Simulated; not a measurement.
# TaO2 monolayer (1T): a soft mode frozen in

Which phase does TaO2 monolayer (1T) fall into along its unstable mode, and how much energy does it gain?

Program: an electronic-structure code. Level of theory: DFT PBE, scalar-relativistic, plane waves, PAW. Results are calculated unless marked as measured.

## (1) The structure

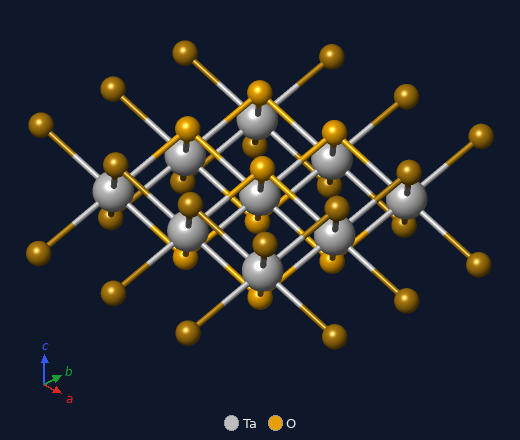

The cell as given, slightly off an axis (tantalum light grey, oxygen orange). 2×2×1 cells are drawn. Some periodic images of atoms are drawn too.

The cell holds 3 atoms: 1 Ta and 2 O. Its edges and angles: a = 3.043 Å, b = 3.043 Å, c = 28.308 Å, α = 90.0°, β = 90.0°, γ = 120.0°. Vacuum lies along c.

## (2) Phonons on a q mesh

The cell comes from relaxations at this level that are not shown. Stability and thermal properties need the whole zone. Linear response on a 6×6×1 q mesh gives force constants as far as a supercell of that size would.

input.yaml reads:

```yaml
crystal:
  lattice:
    - [3.0429277057, 0.0, 0.0]
    - [-1.5214638529, 2.635252695, 0.0]
    - [0.0, 0.0, 28.308]
  atoms:
    - { symbol: Ta, position: [0.0, 0.0, 0.3532570298] }
    - { symbol: O, position: [0.3333333333, 0.6666666667, 0.392836811] }
    - { symbol: O, position: [0.6666666667, 0.3333333333, 0.3136772486] }
  periodic: [true, true, false]
kpoints:
  mp_grid: { grid: [18, 18, 1] }
hamiltonian:
  xc: pbe
scf:
  occupations: { method: methfessel_paxton, width: 0.15 }
output:
  eigenvalues: true
phonons:
  method: dfpt
  qmesh: [6, 6, 1]
  temperatures: { t_max: 1000, t_step: 50 }
  qpath:
    path:
      - [0.0, 0.0, 0.0]
      - [0.5, 0.0, 0.0]
      - [0.33333333, 0.33333333, 0.0]
      - [0.0, 0.0, 0.0]
    npoints: 10
```

The run is started by

```console
> dft run input.yaml --threads 8 --pin off --max-ram 14336MiB --backend cpu --events-out ev --progress --plain --runs-dir out
```

Numbers of over 12 decimals in the logs are rounded to 6 here.

Log:

```text
Warning: crystal.symmetry: narrowed to the stabiliser of the run's FFT grids — unitary ops 12 → 6. A phonons.method: dfpt run fills in the rows of the dynamical matrix that it does not solve by its symmetry operations, which is exact only for operations that map its FFT grids onto themselves: filled in by any other, the frequencies could depend on the order in which like atoms are typed, or, by more than the grids' own error, on where the crystal sits among the grids' points. Excluded: 6 operations. The run can therefore solve more perturbations, solve them on more k-points, or both, and cost more. [rest of the remark cut]
Engine: dft, aarch64-unknown-linux-gnu
Pseudopotentials: kind: paw
Pseudopotential: Ta, paw, valence charge 13, recommended cutoff 420 eV (normal), Ta.paw
Pseudopotential: O, paw, valence charge 6, recommended cutoff 420 eV (normal), O.paw
Functional definition: PBE
  parameter kappa = 0.804
  parameter beta = 0.066725
  exchange = pbe_x(kappa = kappa, mu = beta*pi^2/3)
  correlation = pbe_c(beta = beta)
Crystal: 3 atoms, lattice volume = 226.999 Å³
Basis set: ecut = 420 eV, 4403 PW (Γ), exchange–correlation on 48×48×384 points (8 copies of the dense FFT grid, shifted against one another)
Bands: 17, of which v1, the nominal top of the filled ones, is band 13 counted from 1 (12 counted from 0)
Symmetry: 12 space group operations
k-points: 37 of 324 (irreducible under 6 space group operations, time reversal used)
Non-local potential: Ta, projectors of the file, l = 0: 3, l = 1: 2, l = 2: 2, l = 3: 1
Non-local potential: O, projectors of the file, l = 0: 2, l = 1: 2, l = 2: 1
PAW form: soft (Blöchl's): semilocal exchange-correlation on the pseudo side does not see the compensation charge
PAW one-centre angular grid: Ta, 590 points (default); XC on 64 Gauss nodes
PAW one-centre angular grid: O, 110 points (default); XC on 64 Gauss nodes
Initial density: superposition of atomic densities (neutral atoms: chi_scale 0, normalization atom), corrected by the library's trained network
Initial wavefunctions: pseudopotential atomic-orbital guess
Functional: x = pbe(κ = 0.804, μ = 0.219515), c = pbe(β = 0.066725)
SCF iter   1: F=—  HF=-11069.082388 eV  |F-HF|=—  |Δ(HF+E_count)|=         —  Δρ=2.91e-3  dr2=1.33e-2  ethr=1.77e-3  ⟨swp⟩=11.6  Hψ=5380  notcnv=0
preconditioner: auto → LDOS  [metal: Δε(μ)=0.052 eV  Ē_g=11.991 eV  σ=0.150 eV  W_gap=0.28  n_scr=16 (ndim 8)  ℏωp=10.2 eV  f_vac=0.815  D(μ)=2.52/eV (n_scr^D=12)  β→1.0]
SCF iter   2: F=—  HF=-11069.083607 eV  |F-HF|=—  |Δ(HF+E_count)|=   1.22e-3  S|Δr|=    0.00e0  Δρ=1.24e-3  dr2=2.06e-3  ethr=5.34e-5  ⟨swp⟩=3.4  Hψ=1752  notcnv=0
SCF iter   3: F=—  HF=-11069.083251 eV  |F-HF|=—  |Δ(HF+E_count)|=   3.56e-4  S|Δr|=    0.00e0  Δρ=3.49e-4  dr2=2.71e-4  ethr=8.24e-6  ⟨swp⟩=3.2  Hψ=1253  notcnv=0
SCF iter   4: F=—  HF=-11069.083277 eV  |F-HF|=—  |Δ(HF+E_count)|=   2.65e-5  S|Δr|=    0.00e0  Δρ=1.02e-4  dr2=2.82e-5  ethr=1.08e-6  ⟨swp⟩=3.2  Hψ=1248  notcnv=0
SCF iter   5: F=—  HF=-11069.083281 eV  |F-HF|=—  |Δ(HF+E_count)|=   3.82e-6  S|Δr|=    0.00e0  Δρ=2.32e-5  dr2=1.15e-6  ethr=1.13e-7  ⟨swp⟩=3.3  Hψ=1255  notcnv=0
SCF iter   6: F=—  HF=-11069.083375 eV  |F-HF|=—  |Δ(HF+E_count)|=   9.41e-5  S|Δr|=    0.00e0  Δρ=3.88e-6  dr2=3.64e-8  ethr=4.58e-9  ⟨swp⟩=3.6  Hψ=1438  notcnv=0
SCF iter   7: F=—  HF=-11069.083375 eV  |F-HF|=—  |Δ(HF+E_count)|=   1.99e-7  S|Δr|=    0.00e0  Δρ=5.11e-7  dr2=4.42e-10  ethr=1.45e-10  ⟨swp⟩=3.7  Hψ=1459  notcnv=0
SCF iter   8: F=—  HF=-11069.083375 eV  |F-HF|=—  |Δ(HF+E_count)|=   1.72e-8  S|Δr|=    0.00e0  Δρ=9.33e-8  dr2=1.38e-11  ethr=1.77e-12  ⟨swp⟩=3.9  Hψ=1602  notcnv=0
SCF iter   9: F=-11069.083375 eV  HF=-11069.083375 eV  |F-HF|=2.36e-11  |Δ(HF+E_count)|=  5.15e-10  S|Δr|=    0.00e0  Δρ=1.77e-8  dr2=8.34e-13  ethr=1.00e-12  ⟨swp⟩=15.8  Hψ=5301  notcnv=0
SCF 1 converged in 9 iterations: F = -11069.083375 eV  dr2 = 8.34e-13
  greatest PAW one-centre occupation: 0.999 electrons in one spin orbital (limit 2), on the Ta atom at site 0 (counted from 0), in its partial waves of l = 0
phonons: the bands overlap, so this run is a metal and interpolates without the dipole-dipole term. If the crystal is really an insulator or semiconductor, its LO-TO splitting is missing
NSCF: frozen V_eff on 37 k-points
WARN: eigensolver did not converge (k=0): 1 band(s) unlocked after 2 eigensolves, warm-restarted (20 sweeps on the last) at ethr=1.13e-12 eV (storage-precision floor; scheduled 1.00e-12 eV) (lowest unlocked band 16, counted from 0; max residual 1.64e-3 eV among the unlocked bands, 1.64e-3 eV over every band; other slots of this pass that fall short are told together in one closing line; warning suppressed until the next SCF loop or pass starts)
WARN: eigensolver did not converge in 4 slots of this pass, the one above among them; of largest residual over every band (k=0): 1 band(s) unlocked (lowest unlocked band 16, counted from 0; max residual 1.64e-3 eV among the unlocked bands, 1.64e-3 eV over every band); of lowest unlocked band (k=0): band 16
NSCF: frozen V_eff on 91 k-points
DFPT response loops at q = (0, 0, 0) (fractional): preconditioner auto → none (partly filled bands, converged f_vac=0.814); β = 0.50; Broyden in place of MSR1
NSCF: frozen V_eff on 342 k-points
DFPT response loops at q = (0, 0.166667, 0) (fractional): mixed as the last ones told, above
NSCF: frozen V_eff on 342 k-points
DFPT response loops at q = (0, 0.333333, 0) (fractional): mixed as the last ones told, above
NSCF: frozen V_eff on 182 k-points
DFPT response loops at q = (0, -0.5, 0) (fractional): mixed as the last ones told, above
NSCF: frozen V_eff on 648 k-points
DFPT response loops at q = (0.166667, 0.166667, 0) (fractional): mixed as the last ones told, above
NSCF: frozen V_eff on 648 k-points
DFPT response loops at q = (0.166667, 0.333333, 0) (fractional): mixed as the last ones told, above
NSCF: frozen V_eff on 342 k-points
DFPT response loops at q = (0.333333, 0.333333, 0) (fractional): mixed as the last ones told, above
SCF converged after 9 iterations
Stability not checked: this state was not tested for a lower state beside it, because cold or Methfessel-Paxton smearing, or corrected tetrahedra, fill the levels in a way that the test cannot read (fill_not_monotonic; see scf.lower_state_search)
Free energy (F): -11069.083375 eV
Harris-Foulkes:  -11069.083375 eV  (|F-HF|=2.36e-11)
Internal energy: -11069.080782 eV  (E = F + TS)
E sigma→0 (E₀):  -11069.082727 eV
Entropy (-TS):   -0.002593 eV (-0.864 meV/atom)
Fermi energy:    -5.067218 eV
--- Per-component energies (eV) ---
  E_band       = -638.561356
  E_kinetic    = 714.748392
  E_local      = -43806.004761  (includes V_loc(G=0)·N_el)
  E_nonlocal   = 109.718890
  E_hartree    = 21459.113012
  E_xc         = -365.368561
  E_vxc        = -391.412614  (∫ρ·V_xc dr)
  E_paw        = -8712.350311  (= ΣΔE_a)
  E_vpaw       = -183.842309  (= ΣTr[D̂ρ^β])
  E_aug_tail   = 0.005102  (compensation charges beyond the density's cutoff)
  E_ewald      = 19531.057455
  E_smearing   = -0.002593  (= −TS)
  E_closure    = 0.000000  (closes the sum)
  Σ components = -11069.083375   (vs F -11069.083375, Δ=0.00e0)
--- Band table (eV; the first three rows and the last of 37) ---
  k-point 0: bands = [... 9 lower, -9.6291, -9.1417, -9.1417, -4.9293, -4.9293, -3.4390, -2.3279, -0.4677]
  k-point 1: bands = [... 9 lower, -9.5638, -9.3147, -9.2039, -4.9448, -4.8388, -3.4278, -2.1924, -0.5541]
  k-point 2: bands = [... 9 lower, -9.7939, -9.3772, -9.3641, -5.0048, -4.5921, -3.4012, -1.8225, -0.7561]
  k-point 36: bands = [... 9 lower, -10.4890, -10.4890, -9.8678, -4.1450, -3.6116, -3.6116, 0.6087, 0.6087]
--- Phonons (Γ-DFPT): 6 representative perturbations + reference (Σ response iterations 31) ---
  ASR residual: 5.274e-5 → 0.000e0 eV/Å²; symmetrization residual: 7.160e-6 eV/Å²
  The last average, over the group as it would stand without the narrowing to the FFT grids, took up to 9.899e-7 eV/Å² of the zone centre's force constants
  ASR residual per site (eV/Å²): 5.27e-5 6.34e-6 6.68e-6
  Γ frequencies (cm⁻¹): 0.00 0.00 0.00 313.19 313.19 316.36 316.36 568.31 593.73
--- Phonons (arbitrary-q DFPT): 7 irreducible q on the 6×6×1 mesh ---
  q = [0.0000, 0.0000, 0.0000] (star 1, of the zone-centre solve; hermiticity 4.06e-7, symmetrization 3.87e-11, taken by the last average 2.81e-8): 0.00 0.00 0.00 313.19 313.19 316.36 316.36 568.31 593.73
  q = [0.0000, 0.1667, 0.0000] (star 6, 9 solved perturbations on 171 of 324 k-point pairs; hermiticity 4.79e-7, symmetrization 1.46e-10, taken by the last average 4.08e-8): -171.76 -67.61 22.08 213.49 255.84 284.95 315.93 524.65 553.70
  q = [0.0000, 0.3333, 0.0000] (star 6, 9 solved perturbations on 171 of 324 k-point pairs; hermiticity 6.76e-7, symmetrization 1.88e-10, taken by the last average 4.88e-8): -318.70 -69.52 49.17 298.88 305.54 329.45 339.99 476.95 535.52
  q = [0.0000, -0.5000, 0.0000] (star 3, 9 solved perturbations on 91 of 324 k-point pairs; hermiticity 3.95e-7, symmetrization 1.60e-10, taken by the last average 1.47e-8): -189.61 88.85 103.43 321.56 354.95 383.55 394.81 470.89 530.26
  q = [0.1667, 0.1667, 0.0000] (star 6, 6 solved perturbations in 1485 linear systems a pass and spin channel, the states on 324 of 324 k-point pairs; hermiticity 8.16e-7, symmetrization 1.87e-10, taken by the last average 1.75e-7): -279.94 -71.94 58.39 215.35 296.33 321.76 328.83 498.24 536.44
  q = [0.1667, 0.3333, 0.0000] (star 12, 9 solved perturbations on 324 of 324 k-point pairs: no pair is spared here; hermiticity 4.51e-7, symmetrization 0.00e0, taken by the last average 1.20e-7): -161.60 -81.68 82.16 269.13 319.65 371.42 412.26 476.56 523.64
  q = [0.3333, 0.3333, 0.0000] (star 2, 6 solved perturbations in 705 linear systems a pass and spin channel, the states on 171 of 324 k-point pairs; hermiticity 7.26e-7, symmetrization 1.65e-8, taken by the last average 2.82e-8): -15.96 -15.96 91.30 303.87 350.20 407.71 407.71 498.44 498.44
  sum rule: each row above includes the acoustic sum rule's correction from the zone centre's row sums; it moved no ω² by more than (0.34 cm⁻¹)²
  mesh force constants: q→R imaginary residual 6.34e-18; ASR residual 5.274e-5 → 0.000e0 eV/Å²; symmetrization residual 5.329e-15 eV/Å²
  interpolated dispersion: 31 rows × 9 modes
  density of states and harmonic sums: on the 24×24×1 q-mesh, interpolated from the force constants of a 6×6×1 supercell (no non-analytic term)
  largest difference from the sums on the solved wave vectors: F 4.74e-2 eV, S 6.26e-5 and C_V 1.53e-5 eV/K
  zero-point energy: 0.147618 eV/cell   skipped modes (ω ≤ 0): 107, of them read as no rigid motion or as one in doubt: 104 (1.762e0 modes/cell left out, lowest -318.70 cm⁻¹)   left out of the sums: 1.96e-1 of the cell's modes: C_V's classical limit lies that fraction below 3 k_B per atom; for a crystal, a wire or a layer, F and S can be off by more, and a phonons.interpolated_qmesh denser along its periods is the remedy for the sampling
```

Run time: 8.3 min. Hardware: 8 threads of Arm Neoverse V2, shared host; peak memory 2.7 GiB.

In the SCF lines HF is the Harris–Foulkes energy and dr2 the Hartree energy of the density residual, in eV; the loop may stop once dr2 is under the threshold and the program's other checks hold. Hψ counts applications of the Hamiltonian.

Numbers from this step:

| Property | Result |
| --- | --- |
| gap on the k-mesh | 0 eV |
| sum-rule residual before enforcement | 5.27e-5 eV/Å² |
| lowest frequency on the path | -320.7 cm⁻¹ |
| point group | -3m |
| highest frequency on the path or at a solved wavevector | 593.7 cm⁻¹ |
| area per atom | 2.673 Å² |
| highest optical mode at the zone centre (no LO-TO term) | 593.7 cm⁻¹ |
| lowest optical zone-centre mode | 313.2 cm⁻¹ |
| lowest mode on the q mesh (acoustic modes at Γ apart) | -318.7 cm⁻¹ |

Frequencies (cm⁻¹) solved at each irreducible wavevector; negative means imaginary. Frequencies by wavevector, by row:

```
q in reciprocal lattice units  star  mode 1  mode 2  mode 3  mode 4  mode 5  mode 6  mode 7  mode 8  mode 9
                        0 0 0     1       0       0       0   313.2   313.2   316.4   316.4   568.3   593.7
                   0 0.1667 0     6  -171.8   -67.6    22.1   213.5   255.8   284.9   315.9   524.6   553.7
                   0 0.3333 0     6  -318.7   -69.5    49.2   298.9   305.5   329.4     340   476.9   535.5
                     0 -0.5 0     3  -189.6    88.8   103.4   321.6   354.9   383.6   394.8   470.9   530.3
              0.1667 0.1667 0     6  -279.9   -71.9    58.4   215.3   296.3   321.8   328.8   498.2   536.4
              0.1667 0.3333 0    12  -161.6   -81.7    82.2   269.1   319.6   371.4   412.3   476.6   523.6
              0.3333 0.3333 0     2     -16     -16    91.3   303.9   350.2   407.7   407.7   498.4   498.4
```

Interpolated from a 6×6×1 q mesh. Phonon branches along the path, in cm⁻¹:

```
point  branch 1  branch 2  branch 3  branch 4  branch 5  branch 6  branch 7  branch 8  branch 9
    Γ         0         0         0       313       313       316       316       568       594
    M      -190        89       103       322       355       384       395       471       530
    K       -16       -16        91       304       350       408       408       498       498
    Γ         0         0         0       313       313       316       316       568       594
```

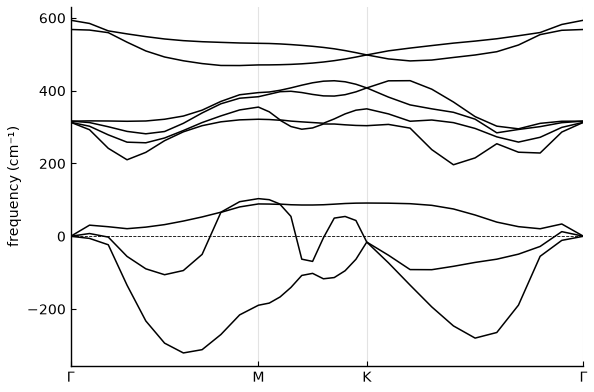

Phonon branches along the path.

Symmetry leaves 7 wavevectors to solve. The lowest mode among them, the acoustic zeros apart, lies at q = (0, 0.333, 0) and is imaginary, 318.7i cm⁻¹, so the energy falls along it.

## (3) The mode frozen in, largest atomic shift 0 Å

The mode followed lies at q = (0, -0.5, 0) with frequency 189.6i cm⁻¹, one of the unstable modes though not the softest. At small amplitude the distorted cell has space group no. 11 by a symmetry search on the positions. The undistorted cell that holds it gives the zero of energy on the same k mesh.

System of this step: TaO2 monolayer (1T). The cell holds 6 atoms: 2 Ta and 4 O. Cell: a = 3.043 Å, b = 5.271 Å, c = 28.308 Å, α = 90.0°, β = 90.0°, γ = 90.0°. It derives from TaO2. Vacuum lies along c.

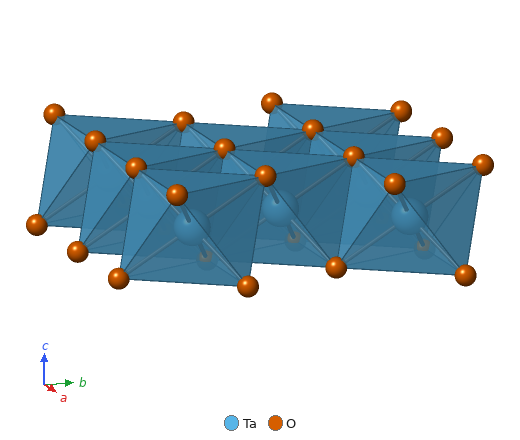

The cell of this step (tantalum blue, oxygen orange). 2×1×1 cells are drawn. Some periodic images of atoms are drawn too.

input.yaml reads:

```yaml
crystal:
  lattice:
    - [3.0429277057, 0.0, 0.0]
    - [-1.0e-10, 5.2705053901, 0.0]
    - [0.0, 0.0, 28.308]
  atoms:
    - { symbol: Ta, position: [0.5, 0.5, 0.3532570298] }
    - { symbol: Ta, position: [0.0, 0.0, 0.3532570298] }
    - { symbol: O, position: [0.0, 0.3333333333, 0.392836811] }
    - { symbol: O, position: [0.5, 0.8333333333, 0.392836811] }
    - { symbol: O, position: [0.5, 0.1666666667, 0.3136772486] }
    - { symbol: O, position: [1.0, 0.6666666667, 0.3136772486] }
  periodic: [true, true, false]
kpoints:
  mp_grid: { grid: [12, 8, 1] }
hamiltonian:
  xc: pbe
scf:
  occupations: { method: methfessel_paxton, width: 0.15 }
output:
  forces: true
  stress: true
  eigenvalues: true
```

Log:

```text
[...]
Crystal: 6 atoms, lattice volume = 453.997 Å³
Basis set: ecut = 420 eV, 8857 PW (Γ), exchange–correlation on 48×72×384 points (8 copies of the dense FFT grid, shifted against one another)
Bands: 31, of which v1, the nominal top of the filled ones, is band 25 counted from 1 (24 counted from 0)
Symmetry: 8 space group operations
[...]
k-points: 35 of 96
[...]
k-point 0: bands = [... 21 lower, -9.5818, -9.1408, -9.1402, -5.7654, -4.9278, -4.9265, -3.4376, -2.6206, ... 2 higher]
  k-point 1: bands = [... 21 lower, -9.5490, -9.3549, -9.2186, -5.7276, -4.9481, -4.8127, -3.4237, -2.6948, ... 2 higher]
  k-point 2: bands = [... 21 lower, -9.4614, -9.4116, -9.3300, -5.6260, -5.0265, -4.5093, -3.3910, -2.8719, ... 2 higher]
  k-point 34: bands = [... 21 lower, -9.7061, -9.5814, -9.5814, -5.7645, -5.7645, -2.6208, -2.6208, -2.3557, ... 2 higher]
[key lines of the parts left out:]
SCF converged after 7 iterations
Free energy (F): -22138.163680 eV
Fermi energy:    -5.065261 eV
P = ½ c Tr σ = 0.0265 N/m
```

Run time: 3.8 s. Hardware: 8 threads; peak memory 1.3 GiB; 29 s of CPU time.

Numbers from this step:

```yaml
energy_from_the_undistorted_cell: 0 meV/atom
```

## (4) The mode frozen in, largest atomic shift 0.08 Å

The atoms are moved along the unstable eigenvector, the largest shift by 0.08 Å, with the cell fixed.

input.yaml, the sections that differ from step 3:

```yaml
crystal:
  lattice:
    - [3.0429277057, 0.0, 0.0]
    - [-1.0e-10, 5.2705053901, 0.0]
    - [0.0, 0.0, 28.308]
  atoms:
    - { symbol: Ta, position: [0.5, 0.5094157251, 0.3538183726] }
    - { symbol: Ta, position: [0.0, -0.0094157251, 0.352695687] }
    - { symbol: O, position: [0.0, 0.3220952095, 0.3909371758] }
    - { symbol: O, position: [0.5, 0.8445714572, 0.3947364462] }
    - { symbol: O, position: [0.5, 0.1779047905, 0.3155768838] }
    - { symbol: O, position: [1.0, 0.6554285428, 0.3117776134] }
  periodic: [true, true, false]
# kpoints, hamiltonian, scf, output: as in step 3
```

Log:

```text
[...]
Crystal: 6 atoms, lattice volume = 453.997 Å³
Basis set: ecut = 420 eV, 8857 PW (Γ), exchange–correlation on 48×72×384 points (8 copies of the dense FFT grid, shifted against one another)
Bands: 31, of which v1, the nominal top of the filled ones, is band 25 counted from 1 (24 counted from 0)
Symmetry: 4 space group operations
[...]
k-points: 35 of 96
[...]
k-point 0: bands = [... 21 lower, -9.5393, -9.1045, -9.0732, -5.7929, -4.8781, -4.8527, -3.5153, -2.6807, ... 2 higher]
  k-point 1: bands = [... 21 lower, -9.4372, -9.2902, -9.1301, -5.7672, -4.8884, -4.7656, -3.5488, -2.7250, ... 2 higher]
  k-point 2: bands = [... 21 lower, -9.4234, -9.2672, -9.2212, -5.6978, -4.9372, -4.5440, -3.6424, -2.7699, ... 2 higher]
  k-point 34: bands = [... 21 lower, -9.6816, -9.5135, -9.5135, -5.7828, -5.7828, -2.6186, -2.6186, -2.3046, ... 2 higher]
[key lines of the parts left out:]
SCF converged after 7 iterations
Free energy (F): -22138.208813 eV
Fermi energy:    -5.289927 eV
P = ½ c Tr σ = -0.0608 N/m
```

It took 4 s on 8 threads; peak memory 1.3 GiB; 29 s of CPU time.

This step gave:

```
energy from the undistorted cell : -7.791 meV/atom
```

The energy, extrapolated to zero smearing, is -7.79 meV/atom against the undistorted cell.

(Continued in part 2 of 3.)

[Logs are printed without paths, hosts, clocks, repeated set-up lines and the standing remarks that a program may print on its own settings, such as how far it seeks lower states.]

[Hosts, paths, dates, database ids (printed as entryN), source tags and the programs' standing remarks are cut or masked in the printed files.]
